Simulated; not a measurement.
## Molecular dynamics of C3H9B (part 1 of 4)

C3H9B, computed with RKS PBE-D4/6-31G*.

It belongs to a series of runs on one base structure; here: dynamics from the start. Figures and captions count atoms from 1; the log counts them from 0 in places.

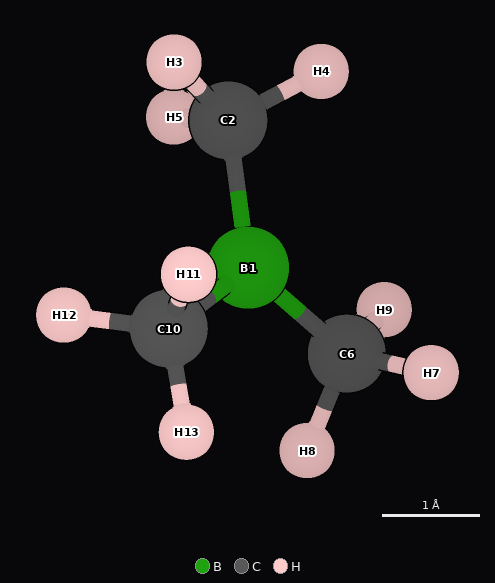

*The starting structure (ball-and-stick view, seen at a tilt; atoms are numbered from 1 in the order of the input).*

Bond lengths as drawn: B–C 1.58 Å and C–H 1.10 to 1.11 Å.

**Input**
```yaml
crystal:
  periodic: [false, false, false]
  atoms:
    - { symbol: B, position_ang: [0.002388, -0.000794, -0.00425] }
    - { symbol: C, position_ang: [-0.028368, 0.014698, 1.576546] }
    - { symbol: H, position_ang: [-1.002606, -0.223411, 2.037132] }
    - { symbol: H, position_ang: [0.746099, -0.642829, 2.014491] }
    - { symbol: H, position_ang: [0.250174, 1.037628, 1.907014] }
    - { symbol: C, position_ang: [1.386219, 0.041445, -0.766509] }
    - { symbol: H, position_ang: [1.549856, -0.96246, -1.212531] }
    - { symbol: H, position_ang: [1.368244, 0.733377, -1.629168] }
    - { symbol: H, position_ang: [2.267419, 0.266869, -0.141853] }
    - { symbol: C, position_ang: [-1.353535, -0.056519, -0.81622] }
    - { symbol: H, position_ang: [-1.931721, -0.956625, -0.528269] }
    - { symbol: H, position_ang: [-2.000347, 0.794007, -0.521518] }
    - { symbol: H, position_ang: [-1.253822, -0.045485, -1.914866] }
basis:
  gaussian: { orbitals: "6-31G*" }
hamiltonian:
  xc: pbe
  dispersion: d4
md:
  timestep: 0.25
  n_steps: 100
  ensemble: nve
  temperature: 500.0
  initial_velocities: maxwell_boltzmann
  seed: 239033
  masses: [{ species: H, mass: 3.016 }]
```

Machine: 1 thread of Arm Neoverse V2, 24 GiB of memory available, shared host.

Launched with:
```bash
dft run input.yaml --threads 1 --pin off --max-ram 2048MiB --backend cpu --events-out ev --progress --plain --runs-dir out
```

**The program's output**
```
Engine: dft, aarch64-unknown-linux-gnu
Functional definition: PBE
  parameter kappa = 0.804
  parameter beta = 0.06672455060314922
  exchange = pbe_x(kappa = kappa, mu = beta*pi^2/3)
  correlation = pbe_c(beta = beta)
1046 factors; their error is unknown
mean field evaluation 1: about -3915.4169 eV, gradient 7.4e1 eV
mean field evaluation 2: about -3903.5467 eV, gradient 9.5e1 eV
mean field evaluation 4: about -3928.5185 eV, gradient 3.1e0 eV
mean field evaluation 8: about -3928.4782 eV, gradient 6.2e-2 eV
mean field evaluation 16: about -3928.4782 eV, gradient 1.6e-5 eV
mean field -3928.47823045 eV, -144.3689121507 hartree, gradient 1.6e-5 eV, S^2 0.000000; 0 other end points of the search recorded, 0 dependent functions left out
the calculation of the forces begins
reference -3928.47825248 eV, -144.3689129604 hartree; 16, 16 occupied and 62, 62 virtual orbitals, 1046 factors
md step     0: t =     0.00 fs  T =   500.0 K  F+E_penalty+E_count = -3928.67754080 eV  E_kin = 0.710930 eV  conserved = -3927.96661081 eV  (26 SCF iters)
these checks for a lower state are left out or cut short: starts, cluster_reference, orbital_swaps, neighbouring_geometries, increment
1046 factors; their error is unknown
mean field -3928.47645499 eV, -144.3688469037 hartree, gradient 4.7e-6 eV, S^2 0.000000; 0 other end points of the search recorded, 0 dependent functions left out
the calculation of the forces begins
reference -3928.47647702 eV, -144.3688477137 hartree; 16, 16 occupied and 62, 62 virtual orbitals, 1046 factors
md step     1: t =     0.25 fs  T =   498.7 K  F+E_penalty+E_count = -3928.67568352 eV  E_kin = 0.709078 eV  conserved = -3927.96660591 eV  (29 SCF iters)
[... from here on the SCF iterations and repeated set-up lines of each step are left out, up to the last step ...]
md step     2: t =     0.50 fs  T =   494.9 K  F+E_penalty+E_count = -3928.67020376 eV  E_kin = 0.703608 eV  conserved = -3927.96659614 eV  (28 SCF iters)
md step     3: t =     0.75 fs  T =   488.6 K  F+E_penalty+E_count = -3928.66124846 eV  E_kin = 0.694666 eV  conserved = -3927.96658198 eV  (29 SCF iters)
md step     4: t =     1.00 fs  T =   480.0 K  F+E_penalty+E_count = -3928.64903525 eV  E_kin = 0.682471 eV  conserved = -3927.96656394 eV  (29 SCF iters)
md step     5: t =     1.25 fs  T =   469.3 K  F+E_penalty+E_count = -3928.63384435 eV  E_kin = 0.667302 eV  conserved = -3927.96654261 eV  (29 SCF iters)
md step     6: t =     1.50 fs  T =   456.8 K  F+E_penalty+E_count = -3928.61600924 eV  E_kin = 0.649491 eV  conserved = -3927.96651865 eV  (29 SCF iters)
md step     7: t =     1.75 fs  T =   442.7 K  F+E_penalty+E_count = -3928.59590638 eV  E_kin = 0.629414 eV  conserved = -3927.96649271 eV  (29 SCF iters)
md step     8: t =     2.00 fs  T =   427.2 K  F+E_penalty+E_count = -3928.57394460 eV  E_kin = 0.607479 eV  conserved = -3927.96646554 eV  (29 SCF iters)
md step     9: t =     2.25 fs  T =   410.8 K  F+E_penalty+E_count = -3928.55055384 eV  E_kin = 0.584116 eV  conserved = -3927.96643780 eV  (29 SCF iters)
md step    10: t =     2.50 fs  T =   393.7 K  F+E_penalty+E_count = -3928.52617411 eV  E_kin = 0.559764 eV  conserved = -3927.96641008 eV  (30 SCF iters)
md step    11: t =     2.75 fs  T =   376.2 K  F+E_penalty+E_count = -3928.50124494 eV  E_kin = 0.534862 eV  conserved = -3927.96638315 eV  (30 SCF iters)
md step    12: t =     3.00 fs  T =   358.6 K  F+E_penalty+E_count = -3928.47619463 eV  E_kin = 0.509837 eV  conserved = -3927.96635759 eV  (30 SCF iters)
md step    13: t =     3.25 fs  T =   341.2 K  F+E_penalty+E_count = -3928.45143081 eV  E_kin = 0.485097 eV  conserved = -3927.96633388 eV  (29 SCF iters)
md step    14: t =     3.50 fs  T =   324.2 K  F+E_penalty+E_count = -3928.42733188 eV  E_kin = 0.461019 eV  conserved = -3927.96631255 eV  (30 SCF iters)
md step    15: t =     3.75 fs  T =   308.0 K  F+E_penalty+E_count = -3928.40423924 eV  E_kin = 0.437945 eV  conserved = -3927.96629391 eV  (30 SCF iters)
md step    16: t =     4.00 fs  T =   292.7 K  F+E_penalty+E_count = -3928.38245130 eV  E_kin = 0.416173 eV  conserved = -3927.96627828 eV  (30 SCF iters)
md step    17: t =     4.25 fs  T =   278.5 K  F+E_penalty+E_count = -3928.36221859 eV  E_kin = 0.395953 eV  conserved = -3927.96626589 eV  (22 SCF iters)
md step    18: t =     4.50 fs  T =   265.5 K  F+E_penalty+E_count = -3928.34374030 eV  E_kin = 0.377484 eV  conserved = -3927.96625680 eV  (29 SCF iters)
md step    19: t =     4.75 fs  T =   253.8 K  F+E_penalty+E_count = -3928.32716258 eV  E_kin = 0.360912 eV  conserved = -3927.96625108 eV  (22 SCF iters)
md step    20: t =     5.00 fs  T =   243.6 K  F+E_penalty+E_count = -3928.31257794 eV  E_kin = 0.346329 eV  conserved = -3927.96624864 eV  (22 SCF iters)
md step    21: t =     5.25 fs  T =   234.7 K  F+E_penalty+E_count = -3928.30002624 eV  E_kin = 0.333777 eV  conserved = -3927.96624935 eV  (22 SCF iters)
md step    22: t =     5.50 fs  T =   227.3 K  F+E_penalty+E_count = -3928.28949682 eV  E_kin = 0.323244 eV  conserved = -3927.96625301 eV  (22 SCF iters)
md step    23: t =     5.75 fs  T =   221.3 K  F+E_penalty+E_count = -3928.28093167 eV  E_kin = 0.314672 eV  conserved = -3927.96625938 eV  (21 SCF iters)
md step    24: t =     6.00 fs  T =   216.6 K  F+E_penalty+E_count = -3928.27422944 eV  E_kin = 0.307961 eV  conserved = -3927.96626812 eV  (22 SCF iters)
md step    25: t =     6.25 fs  T =   213.1 K  F+E_penalty+E_count = -3928.26925025 eV  E_kin = 0.302971 eV  conserved = -3927.96627883 eV  (22 SCF iters)
md step    26: t =     6.50 fs  T =   210.7 K  F+E_penalty+E_count = -3928.26582131 eV  E_kin = 0.299530 eV  conserved = -3927.96629138 eV  (22 SCF iters)
md step    27: t =     6.75 fs  T =   209.2 K  F+E_penalty+E_count = -3928.26374192 eV  E_kin = 0.297437 eV  conserved = -3927.96630526 eV  (30 SCF iters)
md step    28: t =     7.00 fs  T =   208.5 K  F+E_penalty+E_count = -3928.26278998 eV  E_kin = 0.296470 eV  conserved = -3927.96632019 eV  (30 SCF iters)
md step    29: t =     7.25 fs  T =   208.5 K  F+E_penalty+E_count = -3928.26272766 eV  E_kin = 0.296392 eV  conserved = -3927.96633570 eV  (30 SCF iters)
md step    30: t =     7.50 fs  T =   208.9 K  F+E_penalty+E_count = -3928.26330775 eV  E_kin = 0.296956 eV  conserved = -3927.96635147 eV  (30 SCF iters)
md step    31: t =     7.75 fs  T =   209.5 K  F+E_penalty+E_count = -3928.26427967 eV  E_kin = 0.297913 eV  conserved = -3927.96636712 eV  (29 SCF iters)
md step    32: t =     8.00 fs  T =   210.3 K  F+E_penalty+E_count = -3928.26539553 eV  E_kin = 0.299013 eV  conserved = -3927.96638224 eV  (30 SCF iters)
md step    33: t =     8.25 fs  T =   211.0 K  F+E_penalty+E_count = -3928.26641644 eV  E_kin = 0.300020 eV  conserved = -3927.96639657 eV  (30 SCF iters)
md step    34: t =     8.50 fs  T =   211.5 K  F+E_penalty+E_count = -3928.26711822 eV  E_kin = 0.300709 eV  conserved = -3927.96640961 eV  (29 SCF iters)
md step    35: t =     8.75 fs  T =   211.6 K  F+E_penalty+E_count = -3928.26729792 eV  E_kin = 0.300877 eV  conserved = -3927.96642115 eV  (30 SCF iters)
md step    36: t =     9.00 fs  T =   211.2 K  F+E_penalty+E_count = -3928.26677927 eV  E_kin = 0.300349 eV  conserved = -3927.96643064 eV  (30 SCF iters)
md step    37: t =     9.25 fs  T =   210.3 K  F+E_penalty+E_count = -3928.26541905 eV  E_kin = 0.298981 eV  conserved = -3927.96643784 eV  (29 SCF iters)
md step    38: t =     9.50 fs  T =   208.6 K  F+E_penalty+E_count = -3928.26311243 eV  E_kin = 0.296670 eV  conserved = -3927.96644247 eV  (30 SCF iters)
md step    39: t =     9.75 fs  T =   206.3 K  F+E_penalty+E_count = -3928.25979802 eV  E_kin = 0.293354 eV  conserved = -3927.96644413 eV  (30 SCF iters)
md step    40: t =    10.00 fs  T =   203.3 K  F+E_penalty+E_count = -3928.25546279 eV  E_kin = 0.289020 eV  conserved = -3927.96644272 eV  (28 SCF iters)
md step    41: t =    10.25 fs  T =   199.5 K  F+E_penalty+E_count = -3928.25014504 eV  E_kin = 0.283707 eV  conserved = -3927.96643774 eV  (29 SCF iters)
md step    42: t =    10.50 fs  T =   195.2 K  F+E_penalty+E_count = -3928.24393784 eV  E_kin = 0.277508 eV  conserved = -3927.96642941 eV  (29 SCF iters)
md step    43: t =    10.75 fs  T =   190.3 K  F+E_penalty+E_count = -3928.23698881 eV  E_kin = 0.270571 eV  conserved = -3927.96641762 eV  (30 SCF iters)
md step    44: t =    11.00 fs  T =   185.0 K  F+E_penalty+E_count = -3928.22949959 eV  E_kin = 0.263097 eV  conserved = -3927.96640260 eV  (30 SCF iters)
md step    45: t =    11.25 fs  T =   179.6 K  F+E_penalty+E_count = -3928.22172225 eV  E_kin = 0.255338 eV  conserved = -3927.96638471 eV  (30 SCF iters)
md step    46: t =    11.50 fs  T =   174.1 K  F+E_penalty+E_count = -3928.21395346 eV  E_kin = 0.247589 eV  conserved = -3927.96636448 eV  (29 SCF iters)
md step    47: t =    11.75 fs  T =   168.9 K  F+E_penalty+E_count = -3928.20652583 eV  E_kin = 0.240183 eV  conserved = -3927.96634248 eV  (29 SCF iters)
md step    48: t =    12.00 fs  T =   164.2 K  F+E_penalty+E_count = -3928.19979716 eV  E_kin = 0.233477 eV  conserved = -3927.96631976 eV  (30 SCF iters)
md step    49: t =    12.25 fs  T =   160.2 K  F+E_penalty+E_count = -3928.19413634 eV  E_kin = 0.227839 eV  conserved = -3927.96629713 eV  (29 SCF iters)
md step    50: t =    12.50 fs  T =   157.3 K  F+E_penalty+E_count = -3928.18990834 eV  E_kin = 0.223633 eV  conserved = -3927.96627571 eV  (30 SCF iters)
md step    51: t =    12.75 fs  T =   155.6 K  F+E_penalty+E_count = -3928.18745714 eV  E_kin = 0.221201 eV  conserved = -3927.96625659 eV  (30 SCF iters)
md step    52: t =    13.00 fs  T =   155.3 K  F+E_penalty+E_count = -3928.18708849 eV  E_kin = 0.220848 eV  conserved = -3927.96624085 eV  (30 SCF iters)
md step    53: t =    13.25 fs  T =   156.7 K  F+E_penalty+E_count = -3928.18905306 eV  E_kin = 0.222824 eV  conserved = -3927.96622947 eV  (29 SCF iters)
md step    54: t =    13.50 fs  T =   159.9 K  F+E_penalty+E_count = -3928.19353116 eV  E_kin = 0.227308 eV  conserved = -3927.96622327 eV  (29 SCF iters)
md step    55: t =    13.75 fs  T =   164.9 K  F+E_penalty+E_count = -3928.20062008 eV  E_kin = 0.234397 eV  conserved = -3927.96622285 eV  (29 SCF iters)
md step    56: t =    14.00 fs  T =   171.7 K  F+E_penalty+E_count = -3928.21032499 eV  E_kin = 0.244096 eV  conserved = -3927.96622855 eV  (29 SCF iters)
md step    57: t =    14.25 fs  T =   180.3 K  F+E_penalty+E_count = -3928.22255394 eV  E_kin = 0.256314 eV  conserved = -3927.96624031 eV  (29 SCF iters)
md step    58: t =    14.50 fs  T =   190.5 K  F+E_penalty+E_count = -3928.23711795 eV  E_kin = 0.270860 eV  conserved = -3927.96625788 eV  (29 SCF iters)
md step    59: t =    14.75 fs  T =   202.2 K  F+E_penalty+E_count = -3928.25373559 eV  E_kin = 0.287455 eV  conserved = -3927.96628067 eV  (29 SCF iters)
md step    60: t =    15.00 fs  T =   215.0 K  F+E_penalty+E_count = -3928.27204227 eV  E_kin = 0.305734 eV  conserved = -3927.96630778 eV  (29 SCF iters)
md step    61: t =    15.25 fs  T =   228.8 K  F+E_penalty+E_count = -3928.29160388 eV  E_kin = 0.325266 eV  conserved = -3927.96633823 eV  (29 SCF iters)
md step    62: t =    15.50 fs  T =   243.0 K  F+E_penalty+E_count = -3928.31193302 eV  E_kin = 0.345562 eV  conserved = -3927.96637069 eV  (29 SCF iters)
md step    63: t =    15.75 fs  T =   257.5 K  F+E_penalty+E_count = -3928.33250864 eV  E_kin = 0.366104 eV  conserved = -3927.96640417 eV  (29 SCF iters)
md step    64: t =    16.00 fs  T =   271.7 K  F+E_penalty+E_count = -3928.35279495 eV  E_kin = 0.386358 eV  conserved = -3927.96643707 eV  (29 SCF iters)
md step    65: t =    16.25 fs  T =   285.4 K  F+E_penalty+E_count = -3928.37226270 eV  E_kin = 0.405794 eV  conserved = -3927.96646833 eV  (29 SCF iters)
md step    66: t =    16.50 fs  T =   298.1 K  F+E_penalty+E_count = -3928.39040769 eV  E_kin = 0.423911 eV  conserved = -3927.96649683 eV  (29 SCF iters)
md step    67: t =    16.75 fs  T =   309.6 K  F+E_penalty+E_count = -3928.40676846 eV  E_kin = 0.440247 eV  conserved = -3927.96652177 eV  (29 SCF iters)
md step    68: t =    17.00 fs  T =   319.6 K  F+E_penalty+E_count = -3928.42094062 eV  E_kin = 0.454398 eV  conserved = -3927.96654214 eV  (28 SCF iters)
md step    69: t =    17.25 fs  T =   327.8 K  F+E_penalty+E_count = -3928.43258954 eV  E_kin = 0.466032 eV  conserved = -3927.96655749 eV  (29 SCF iters)
md step    70: t =    17.50 fs  T =   334.0 K  F+E_penalty+E_count = -3928.44145885 eV  E_kin = 0.474891 eV  conserved = -3927.96656757 eV  (29 SCF iters)
md step    71: t =    17.75 fs  T =   338.2 K  F+E_penalty+E_count = -3928.44737580 eV  E_kin = 0.480803 eV  conserved = -3927.96657231 eV  (28 SCF iters)
md step    72: t =    18.00 fs  T =   340.2 K  F+E_penalty+E_count = -3928.45025348 eV  E_kin = 0.483682 eV  conserved = -3927.96657158 eV  (29 SCF iters)
md step    73: t =    18.25 fs  T =   340.1 K  F+E_penalty+E_count = -3928.45009058 eV  E_kin = 0.483525 eV  conserved = -3927.96656571 eV  (29 SCF iters)
md step    74: t =    18.50 fs  T =   337.9 K  F+E_penalty+E_count = -3928.44696765 eV  E_kin = 0.480413 eV  conserved = -3927.96655503 eV  (29 SCF iters)
md step    75: t =    18.75 fs  T =   333.7 K  F+E_penalty+E_count = -3928.44104162 eV  E_kin = 0.474501 eV  conserved = -3927.96654021 eV  (28 SCF iters)
md step    76: t =    19.00 fs  T =   327.8 K  F+E_penalty+E_count = -3928.43253766 eV  E_kin = 0.466016 eV  conserved = -3927.96652176 eV  (29 SCF iters)
md step    77: t =    19.25 fs  T =   320.2 K  F+E_penalty+E_count = -3928.42174012 eV  E_kin = 0.455240 eV  conserved = -3927.96650037 eV  (29 SCF iters)
md step    78: t =    19.50 fs  T =   311.2 K  F+E_penalty+E_count = -3928.40898173 eV  E_kin = 0.442505 eV  conserved = -3927.96647664 eV  (29 SCF iters)
md step    79: t =    19.75 fs  T =   301.1 K  F+E_penalty+E_count = -3928.39463255 eV  E_kin = 0.428181 eV  conserved = -3927.96645149 eV  (28 SCF iters)
md step    80: t =    20.00 fs  T =   290.2 K  F+E_penalty+E_count = -3928.37908743 eV  E_kin = 0.412662 eV  conserved = -3927.96642539 eV  (30 SCF iters)
md step    81: t =    20.25 fs  T =   278.8 K  F+E_penalty+E_count = -3928.36275499 eV  E_kin = 0.396356 eV  conserved = -3927.96639939 eV  (29 SCF iters)
md step    82: t =    20.50 fs  T =   267.0 K  F+E_penalty+E_count = -3928.34604486 eV  E_kin = 0.379671 eV  conserved = -3927.96637406 eV  (30 SCF iters)
md step    83: t =    20.75 fs  T =   255.3 K  F+E_penalty+E_count = -3928.32935716 eV  E_kin = 0.363007 eV  conserved = -3927.96635003 eV  (30 SCF iters)
md step    84: t =    21.00 fs  T =   243.9 K  F+E_penalty+E_count = -3928.31307207 eV  E_kin = 0.346744 eV  conserved = -3927.96632795 eV  (30 SCF iters)
md step    85: t =    21.25 fs  T =   233.0 K  F+E_penalty+E_count = -3928.29754047 eV  E_kin = 0.331232 eV  conserved = -3927.96630814 eV  (30 SCF iters)
md step    86: t =    21.50 fs  T =   222.8 K  F+E_penalty+E_count = -3928.28307658 eV  E_kin = 0.316785 eV  conserved = -3927.96629112 eV  (30 SCF iters)
md step    87: t =    21.75 fs  T =   213.6 K  F+E_penalty+E_count = -3928.26995127 eV  E_kin = 0.303674 eV  conserved = -3927.96627713 eV  (30 SCF iters)
md step    88: t =    22.00 fs  T =   205.5 K  F+E_penalty+E_count = -3928.25838756 eV  E_kin = 0.292121 eV  conserved = -3927.96626635 eV  (30 SCF iters)
md step    89: t =    22.25 fs  T =   198.5 K  F+E_penalty+E_count = -3928.24855755 eV  E_kin = 0.282299 eV  conserved = -3927.96625887 eV  (30 SCF iters)
md step    90: t =    22.50 fs  T =   192.9 K  F+E_penalty+E_count = -3928.24058103 eV  E_kin = 0.274326 eV  conserved = -3927.96625466 eV  (30 SCF iters)
md step    91: t =    22.75 fs  T =   188.7 K  F+E_penalty+E_count = -3928.23452558 eV  E_kin = 0.268272 eV  conserved = -3927.96625361 eV  (30 SCF iters)
md step    92: t =    23.00 fs  T =   185.8 K  F+E_penalty+E_count = -3928.23040812 eV  E_kin = 0.264153 eV  conserved = -3927.96625556 eV  (29 SCF iters)
md step    93: t =    23.25 fs  T =   184.2 K  F+E_penalty+E_count = -3928.22819757 eV  E_kin = 0.261937 eV  conserved = -3927.96626020 eV  (30 SCF iters)
md step    94: t =    23.50 fs  T =   184.0 K  F+E_penalty+E_count = -3928.22781885 eV  E_kin = 0.261551 eV  conserved = -3927.96626736 eV  (30 SCF iters)
md step    95: t =    23.75 fs  T =   184.9 K  F+E_penalty+E_count = -3928.22915706 eV  E_kin = 0.262880 eV  conserved = -3927.96627667 eV  (30 SCF iters)
md step    96: t =    24.00 fs  T =   186.9 K  F+E_penalty+E_count = -3928.23206278 eV  E_kin = 0.265775 eV  conserved = -3927.96628777 eV  (30 SCF iters)
md step    97: t =    24.25 fs  T =   189.9 K  F+E_penalty+E_count = -3928.23635746 eV  E_kin = 0.270057 eV  conserved = -3927.96630025 eV  (29 SCF iters)
md step    98: t =    24.50 fs  T =   193.8 K  F+E_penalty+E_count = -3928.24183931 eV  E_kin = 0.275525 eV  conserved = -3927.96631392 eV  (29 SCF iters)
md step    99: t =    24.75 fs  T =   198.3 K  F+E_penalty+E_count = -3928.24828852 eV  E_kin = 0.281960 eV  conserved = -3927.96632834 eV  (30 SCF iters)
these checks for a lower state are left out or cut short: starts, cluster_reference, orbital_swaps, neighbouring_geometries, increment
1046 factors; their error is unknown
mean field -3928.06013882 eV, -144.3535475669 hartree, gradient 8.4e-6 eV, S^2 0.000000; 0 other end points of the search recorded, 0 dependent functions left out
the calculation of the forces begins
reference -3928.06016148 eV, -144.3535483997 hartree; 16, 16 occupied and 62, 62 virtual orbitals, 1046 factors
1046 factors; their error is unknown
mean field evaluation 800: about -3928.1335 eV, gradient 2.7e-2 eV
mean field -3928.06013882 eV, -144.3535475669 hartree, gradient 1.3e-5 eV, S^2 0.000000; 1 other end points of the search recorded, 0 dependent functions left out
the calculation of the forces begins
reference -3928.06016148 eV, -144.3535483997 hartree; 16, 16 occupied and 62, 62 virtual orbitals, 1046 factors
md step   100: t =    25.00 fs  T =   203.3 K  F+E_penalty+E_count = -3928.25547319 eV  E_kin = 0.289130 eV  conserved = -3927.96634317 eV  (29 SCF iters)
```

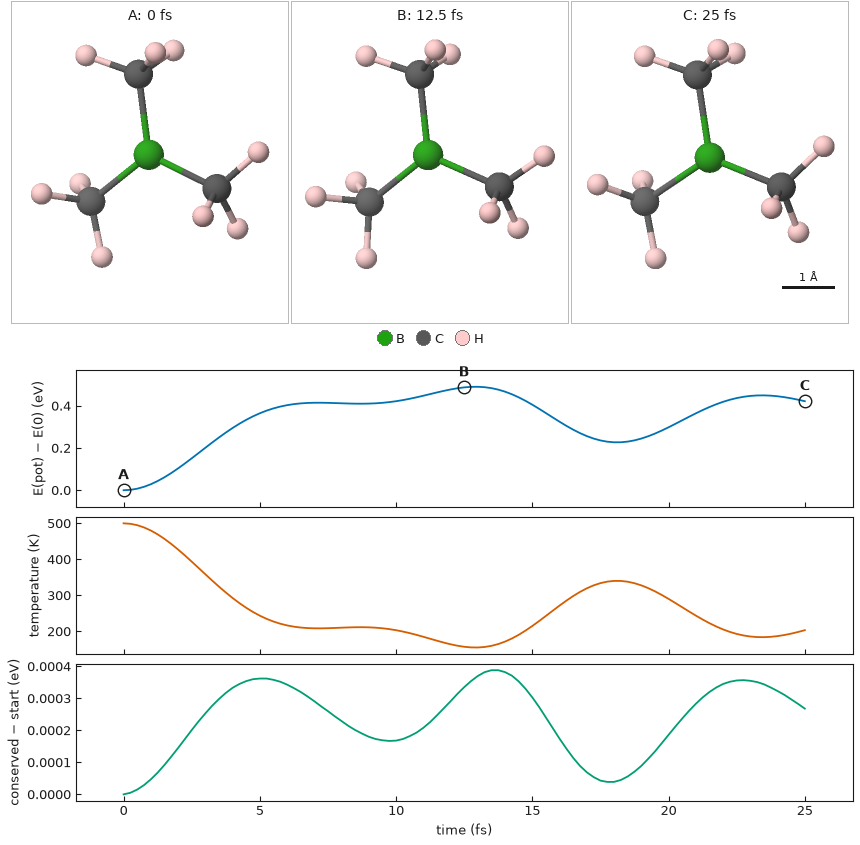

*Frames of the molecular dynamics (ball-and-stick, seen at a tilt) above the curves, on which the letters mark them.*

The trajectory kept here has 101 frames over 25 fs. The temperature starts at 500 K, ranges from 155 to 500 K and averages 240 K over the second half. The potential energy ends 0.422 eV above its first value. The conserved quantity stays within 0.00039 eV. After an unweighted best fit of the last frame on the first, the root-mean-square displacement is 0.14 Å, and H7 has moved furthest (0.24 Å).

The PBE-D4/6-31G* dynamics run behind this (13 atoms in its input) took 4.1 min (wall time) on one thread of Arm Neoverse V2. The machine was shared, so the time is rough. The program was a development build.
